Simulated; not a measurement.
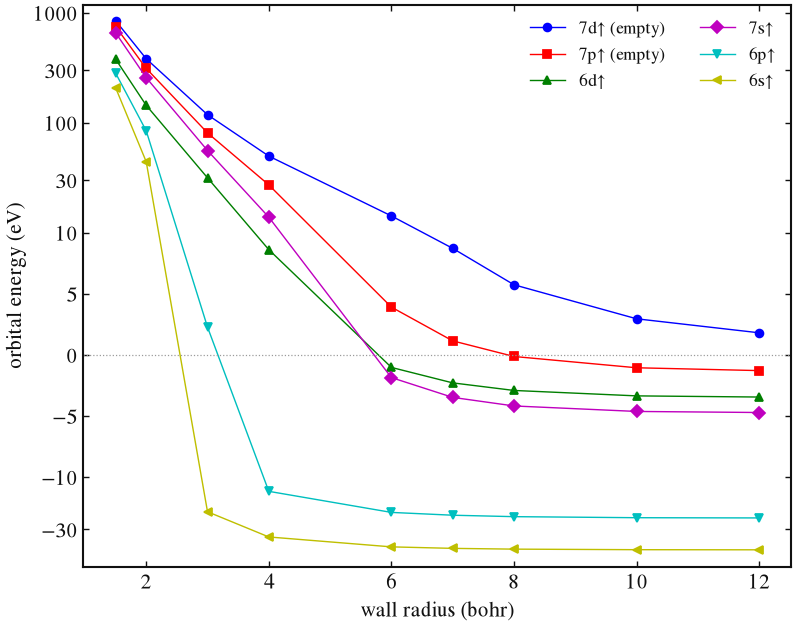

System: the neutral thorium atom, configuration [Rn] 6d2 7s2 (high spin). It is put inside a hard spherical wall of varying radius. Theory: scalar-relativistic Kohn-Sham, PBEsol, spin-polarised, spherical densities, finite nucleus (computed with the in-house radial solver). The plot shows the outer orbital energies (spin up), on a scale that is linear within ±10 eV and logarithmic beyond.

How do the levels move, and do any cross?

The levels rise as the wall closes in: 6d↑ goes from −3.45 eV at 12 bohr to 379.2 eV at 1.5 bohr and passes zero between 6 and 4 bohr. On compression 6d↑ drops below 7s↑ between 6 and 4 bohr; the level of higher l rises less. The fastest to rise is 7d↑ (by 845.4 eV), the slowest 6s↑ (by 254.7 eV): the wall presses hardest on the most extended orbitals.

Timing: 9 timed runs behind this took 0.28 to 0.3 s of wall time each (median 0.29 s), on one thread (processor not recorded).
